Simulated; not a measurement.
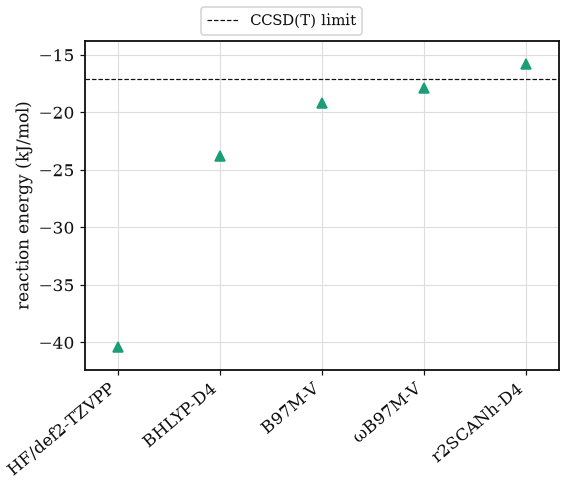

Electronic reaction energy of C₂H₇BOS (CSB(C)O) + H₂ ([H][H]) → CH₅BOS (CSBO) + CH₄ (C) (SMILES in brackets) at several levels (functionals in def2-TZVPP unless a basis is named), isolated molecules at PBE0-D4 triple-zeta geometries, minima by their frequencies, no zero-point or thermal terms. The line is frozen-core CCSD(T) at the basis limit (MP2 extrapolated from triple and quadruple zeta, plus CCSD(T) less MP2 in a smaller set).

**What range do the values span, the line included?**

From −40.4 kJ/mol (HF/def2-TZVPP) to −15.8 kJ/mol (r2SCANh-D4).

**Give the values.**

```tsv
level	kJ/mol	less CCSD(T) limit
HF/def2-TZVPP	−40.4	−23.4
BHLYP-D4	−23.8	−6.7
B97M-V	−19.1	−2.1
ωB97M-V	−17.9	−0.8
r2SCANh-D4	−15.8	1.3
CCSD(T) limit	−17.1	0.0
```

Caveats: one conformer of each flexible molecule.
